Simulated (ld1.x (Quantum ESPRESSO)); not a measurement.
Run report: Th, pseudopotential generation

- system: thorium (Th, Z = 90), core [Xe] 4f14 5d10, reference valence 5f0 6s2 6p6 6d2 7s1 7p0 (an ion of charge +1), valence charge 12.
- method: PAW potential, PBE, fully relativistic, made with ld1.x (Quantum ESPRESSO) 7.5

## Input file
```
 &input
   title='Th', zed=90., rel=2, dft='PBE', iswitch=3,
   config='[Rn] 5f0 6d2 7s1 7p0', rel_dist='average',
   nld=7, rlderiv=4.05, eminld=-6.0, emaxld=5.0, deld=0.02
 /
 &inputp
   pseudotype=3, lpaw=.true., tm=.true., lloc=-1, rcloc=2.40,
   nlcc=.true., new_core_ps=.true.,
   which_augfun='PSQ', rmatch_augfun_nc=.true.,
   file_pseudopw='Th.UPF', file_wfcaegen='ae.wfc', file_wfcncgen='nc.wfc', file_beta='beta', file_chi='chi', file_wfcusgen='us.wfc'
 /
8
6S  1  0   2.00   0.00  1.95  2.05  0.0
7S  2  0   1.00   0.00  1.95  2.05  0.0
6P  2  1   6.00   0.00  2.50  3.50  0.0
7P  3  1   0.00   0.00  2.50  3.50  0.0
6D  3  2   2.00   0.00  3.05  3.75  0.0
6D  3  2   0.00   0.25  3.05  3.75  0.0
5F  4  3   0.00   0.00  1.30  1.75  0.0
5F  4  3   0.00  -0.35  1.30  1.75  0.0
 &test
   configts(1)='5f0 6s2 6p6 6d2 7s1 7p0'
 /
```

Hardware: 1 CPU thread, shared host.

Run as:
```bash
ld1.x < Th.in > Th.out
```

## Log
```
     Program LD1 v.7.5
     --------------------------- All-electron run ----------------------------

     Th
     dirac relativistic calculation

     atomic number is 90.00
     dft =PBE   lsd =0 sic =0 latt =0  beta=0.20 tr2=1.0E-14
     Exchange-correlation= PBE
                           (   1   4   3   4   0   0   0)
     mesh =1289 r(mesh) =  99.50325 a.u. xmin = -7.00 dx = 0.01250
     1 Ry =  13.60569312 eV, c = 137.03599908

     n l j   nl                  e(Ry)          e(Ha)          e(eV)
     Spin orbit split results
     1 0 0.5 1S 1( 2.00)     -8071.8396     -4035.9198   -109822.9730
     2 0 0.5 2S 1( 2.00)     -1495.4332      -747.7166    -20346.4049
     2 1 0.5 2P 1( 2.00)     -1440.6186      -720.3093    -19600.6147
     2 1 1.5 2P 1( 4.00)     -1188.1587      -594.0793    -16165.7222
     3 0 0.5 3S 1( 2.00)      -375.0311      -187.5155     -5102.5578
     3 1 0.5 3P 1( 2.00)      -350.2171      -175.1085     -4764.9459
     3 1 1.5 3P 1( 4.00)      -292.3907      -146.1954     -3978.1787
     4 0 0.5 4S 1( 2.00)       -94.6010       -47.3005     -1287.1116
     4 1 0.5 4P 1( 2.00)       -83.5144       -41.7572     -1136.2712
     4 1 1.5 4P 1( 4.00)       -68.6116       -34.3058      -933.5087
     3 2 1.5 3D 1( 4.00)      -252.9320      -126.4660     -3441.3153
     3 2 2.5 3D 1( 6.00)      -241.0738      -120.5369     -3279.9766
     5 0 0.5 5S 1( 2.00)       -21.1635       -10.5818      -287.9447
     5 1 0.5 5P 1( 2.00)       -16.9497        -8.4748      -230.6119
     5 1 1.5 5P 1( 4.00)       -13.5367        -6.7684      -184.1762
     4 2 1.5 4D 1( 4.00)       -50.9049       -25.4524      -692.5964
     4 2 2.5 4D 1( 6.00)       -48.1503       -24.0752      -655.1183
     6 0 0.5 6S 1( 2.00)        -3.7948        -1.8974       -51.6313
     5 2 1.5 5D 1( 4.00)        -7.3858        -3.6929      -100.4889
     5 2 2.5 5D 1( 6.00)        -6.8836        -3.4418       -93.6559
     4 3 2.5 4F 1( 6.00)       -24.9283       -12.4642      -339.1671
     4 3 3.5 4F 1( 8.00)       -24.2261       -12.1131      -329.6131
     6 1 0.5 6P 1( 2.00)        -2.5824        -1.2912       -35.1353
     6 1 1.5 6P 1( 4.00)        -2.0058        -1.0029       -27.2909
     5 3 2.5 5F 1( 0.00)        -0.7361        -0.3681       -10.0155
     5 3 3.5 5F 1( 0.00)        -0.6876        -0.3438        -9.3553
     6 2 1.5 6D 1( 0.80)        -0.6610        -0.3305        -8.9937
     6 2 2.5 6D 1( 1.20)        -0.6174        -0.3087        -8.4001
     7 0 0.5 7S 1( 1.00)        -0.6948        -0.3474        -9.4535
     7 1 0.5 7P 1( 0.00)        -0.4551        -0.2275        -6.1917
     7 1 1.5 7P 1( 0.00)        -0.3869        -0.1935        -5.2647
     Averaged results
     1 0     1S 1( 2.00)     -8071.8396     -4035.9198   -109822.9730
     2 0     2S 1( 2.00)     -1495.4332      -747.7166    -20346.4049
     2 1     2P 1( 6.00)     -1272.3120      -636.1560    -17310.6864
     3 0     3S 1( 2.00)      -375.0311      -187.5155     -5102.5578
     3 1     3P 1( 6.00)      -311.6662      -155.8331     -4240.4344
     4 0     4S 1( 2.00)       -94.6010       -47.3005     -1287.1116
     4 1     4P 1( 6.00)       -73.5792       -36.7896     -1001.0962
     3 2     3D 1(10.00)      -245.8171      -122.9086     -3344.5121
     5 0     5S 1( 2.00)       -21.1635       -10.5818      -287.9447
     5 1     5P 1( 6.00)       -14.6744        -7.3372      -199.6548
     4 2     4D 1(10.00)       -49.2521       -24.6261      -670.1096
     6 0     6S 1( 2.00)        -3.7948        -1.8974       -51.6313
     5 2     5D 1(10.00)        -7.0845        -3.5422       -96.3891
     4 3     4F 1(14.00)       -24.5271       -12.2635      -333.7077
     6 1     6P 1( 6.00)        -2.1980        -1.0990       -29.9057
     5 3     5F 1( 0.00)        -0.7084        -0.3542        -9.6383
     6 2     6D 1( 2.00)        -0.6348        -0.3174        -8.6375
     7 0     7S 1( 1.00)        -0.6948        -0.3474        -9.4535
     7 1     7P 1( 0.00)        -0.4097        -0.2048        -5.5737

     final scf error:  5.4E-15 reached in  37 iterations

     Etot =  -53072.556792 Ry,  -26536.278396 Ha, -722088.920967 eV

     Ekin =   64378.353367 Ry,   32189.176683 Ha,  875912.119672 eV
     Encl = -136351.396899 Ry,  -68175.698450 Ha,-1855155.263101 eV
     Eh   =   19819.266502 Ry,    9909.633251 Ha,  269654.857946 eV
     Exc  =    -918.779762 Ry,    -459.389881 Ha,  -12500.635483 eV

     normalization and overlap integrals

     s(1S/1S) =  1.000000  <r> =   0.0141  <r2> =    0.0003  r(max) =   0.0084
     s(2S/2S) =  1.000000  <r> =   0.0584  <r2> =    0.0041  r(max) =   0.0498
     s(2P/2P) =  1.000000  <r> =   0.0475  <r2> =    0.0028  r(max) =   0.0364
     s(2P/2P) =  1.000000  <r> =   0.0574  <r2> =    0.0040  r(max) =   0.0445
     s(3S/3S) =  1.000000  <r> =   0.1520  <r2> =    0.0266  r(max) =   0.1405
     s(3P/3P) =  1.000000  <r> =   0.1430  <r2> =    0.0240  r(max) =   0.1320
     s(3P/3P) =  1.000000  <r> =   0.1610  <r2> =    0.0301  r(max) =   0.1477
     s(4S/4S) =  1.000000  <r> =   0.3314  <r2> =    0.1241  r(max) =   0.3167
     s(4P/4P) =  1.000000  <r> =   0.3303  <r2> =    0.1243  r(max) =   0.3128
     s(4P/4P) =  1.000000  <r> =   0.3663  <r2> =    0.1525  r(max) =   0.3457
     s(3D/3D) =  1.000000  <r> =   0.1390  <r2> =    0.0227  r(max) =   0.1151
     s(3D/3D) =  1.000000  <r> =   0.1443  <r2> =    0.0243  r(max) =   0.1195
     s(5S/5S) =  1.000000  <r> =   0.6980  <r2> =    0.5446  r(max) =   0.6621
     s(5P/5P) =  1.000000  <r> =   0.7288  <r2> =    0.5964  r(max) =   0.6789
     s(5P/5P) =  1.000000  <r> =   0.8077  <r2> =    0.7322  r(max) =   0.7503
     s(4D/4D) =  1.000000  <r> =   0.3643  <r2> =    0.1530  r(max) =   0.3329
     s(4D/4D) =  1.000000  <r> =   0.3753  <r2> =    0.1621  r(max) =   0.3457
     s(6S/6S) =  1.000000  <r> =   1.5374  <r2> =    2.6380  r(max) =   1.4193
     s(5D/5D) =  1.000000  <r> =   0.9135  <r2> =    0.9479  r(max) =   0.8189
     s(5D/5D) =  1.000000  <r> =   0.9419  <r2> =    1.0077  r(max) =   0.8502
     s(4F/4F) =  1.000000  <r> =   0.3676  <r2> =    0.1589  r(max) =   0.2938
     s(4F/4F) =  1.000000  <r> =   0.3732  <r2> =    0.1635  r(max) =   0.2975
     s(6P/6P) =  1.000000  <r> =   1.7184  <r2> =    3.3134  r(max) =   1.5491
     s(6P/6P) =  1.000000  <r> =   1.9396  <r2> =    4.2255  r(max) =   1.7336
     s(5F/5F) =  1.000000  <r> =   1.5625  <r2> =    3.0174  r(max) =   1.1334
     s(5F/5F) =  1.000000  <r> =   1.6055  <r2> =    3.1974  r(max) =   1.1621
     s(6D/6D) =  1.000000  <r> =   2.8569  <r2> =    9.4189  r(max) =   2.3401
     s(6D/6D) =  1.000000  <r> =   2.9800  <r2> =   10.2523  r(max) =   2.4295
     s(7S/7S) =  1.000000  <r> =   3.7940  <r2> =   16.0863  r(max) =   3.4048
     s(7P/7P) =  1.000000  <r> =   4.6133  <r2> =   23.8541  r(max) =   4.0560
     s(7P/7P) =  1.000000  <r> =   5.1632  <r2> =   29.8131  r(max) =   4.5960

     ------------------------ End of All-electron run ------------------------

     --------------------- Generating PAW atomic setup --------------------

      Generating local potential from pseudized AE potential:
      Matching radius rcloc =   2.4000

      Local pseudo, rcloc= 2.399 Estimated cut-off energy=     4.23 Ry

      Computing core charge for nlcc:

       r > 1.25 : true rho core
      Core charge pseudized with two Bessel functions
      Integrated core pseudo-charge :  24.96

     Fully relativistic calculation: |psi|^2

     Wfc 6S LC norm =  0.99973252 SC norm =  0.00026748 missing  0.00000000
     Speed at rcutus      0.445 a.u.,  v/c =  0.003246,  (v/c)^2 = -0.00001054

     Wfc 7S LC norm =  0.99995463 SC norm =  0.00004413 missing  0.00000124
     Speed at rcutus      0.299 a.u.,  v/c =  0.002179,  (v/c)^2 =  0.00000475

     Wfc 6P LC norm =  0.99978634 SC norm =  0.00021366 missing  0.00000000
     Speed at rcutus      0.167 a.u.,  v/c =  0.001220,  (v/c)^2 = -0.00000149

     Wfc 6P LC norm =  0.99983125 SC norm =  0.00016871 missing  0.00000004
     Speed at rcutus      0.205 a.u.,  v/c =  0.001498,  (v/c)^2 = -0.00000224

     Wfc 7P LC norm =  0.99996989 SC norm =  0.00002992 missing  0.00000018
     Speed at rcutus      0.426 a.u.,  v/c =  0.003112,  (v/c)^2 =  0.00000968

     Wfc 7P LC norm =  0.99997561 SC norm =  0.00002197 missing  0.00000242
     Speed at rcutus      0.360 a.u.,  v/c =  0.002630,  (v/c)^2 =  0.00000692

     Wfc 6D LC norm =  0.99992324 SC norm =  0.00007672 missing  0.00000004
     Speed at rcutus      0.263 a.u.,  v/c =  0.001921,  (v/c)^2 =  0.00000369

     Wfc 6D LC norm =  0.99992959 SC norm =  0.00006912 missing  0.00000129
     Speed at rcutus      0.292 a.u.,  v/c =  0.002131,  (v/c)^2 =  0.00000454

     Wfc 5F LC norm =  0.99974675 SC norm =  0.00025325 missing  0.00000000
     Speed at rcutus      1.361 a.u.,  v/c =  0.009933,  (v/c)^2 =  0.00009866

     Wfc 5F LC norm =  0.99975801 SC norm =  0.00024185 missing  0.00000014
     Speed at rcutus      1.380 a.u.,  v/c =  0.010070,  (v/c)^2 =  0.00010140
      Wfc-us  6S rcutus= 2.065  Estimated cut-off energy=    12.44 Ry
      Wfc-us  7S rcutus= 2.065  Estimated cut-off energy=    23.09 Ry
      Wfc-us  6P rcutus= 3.491  Estimated cut-off energy=     7.46 Ry
      Wfc-us  6P rcutus= 3.491  Estimated cut-off energy=     7.27 Ry
      Wfc-us  7P rcutus= 3.491  Estimated cut-off energy=     5.83 Ry
      Wfc-us  7P rcutus= 3.491  Estimated cut-off energy=    13.64 Ry
      Wfc-us  6D rcutus= 3.763  Estimated cut-off energy=     8.34 Ry
      Wfc-us  6D rcutus= 3.763  Estimated cut-off energy=     8.29 Ry
      Wfc-us  6D rcutus= 3.763  Estimated cut-off energy=    14.85 Ry
      Wfc-us  6D rcutus= 3.763  Estimated cut-off energy=    14.58 Ry
      Wfc-us  5F rcutus= 1.734  Estimated cut-off energy=    52.22 Ry
      Wfc-us  5F rcutus= 1.734  Estimated cut-off energy=    52.13 Ry
      Wfc-us  5F rcutus= 1.734  Estimated cut-off energy=    54.00 Ry
      Wfc-us  5F rcutus= 1.734  Estimated cut-off energy=    53.57 Ry

     Required augmentation: PSQ   radius:    3.750000

     Q pseudized with Bessel functions
     Expected ecutrho=     334.4409 due to l1=  3   l2=  3

 %%%%%%%%%%%%%%%%%%%%%%%%%%%%%%%%%%%%%%%%%%%%%%%%%%%%%%%%%%%%%%%%%%%%%%%%%%%%%%
     Error in routine new_paw_hamiltonian (1):
     negative rho
 %%%%%%%%%%%%%%%%%%%%%%%%%%%%%%%%%%%%%%%%%%%%%%%%%%%%%%%%%%%%%%%%%%%%%%%%%%%%%%

     stopping ...
```

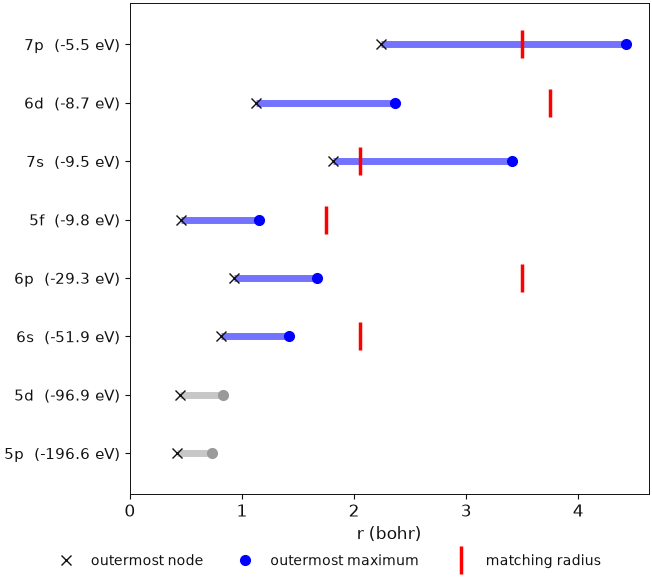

Figure 1. Outer shells of the all-electron reference atom: each bar runs from the outermost node (or the nucleus) to the outermost maximum of u(r); the tick is the radius chosen for the pseudo-wave. Shells without a tick have no pseudo-wave of their own. Levels, nodes and maxima are from ld1.x, scalar-relativistic.

- Radii against the shells: 6s: 2.05 bohr, outside the maximum; 6p: 3.50 bohr, outside the maximum; 5f: 1.75 bohr, outside the maximum; 7s: 2.05 bohr, between node and maximum; 6d: 3.75 bohr, outside the maximum; 7p: 3.50 bohr, between node and maximum.

## What the run reported

- outcome: ended with an error

## What went wrong

The generator stopped with the message “new_paw_hamiltonian: negative rho”. In words: the spherical valence density built from the smooth waves and the augmentation charge turned negative at some radius.

The run behind this lasted 0.45 s of wall time on one thread (processor not recorded).
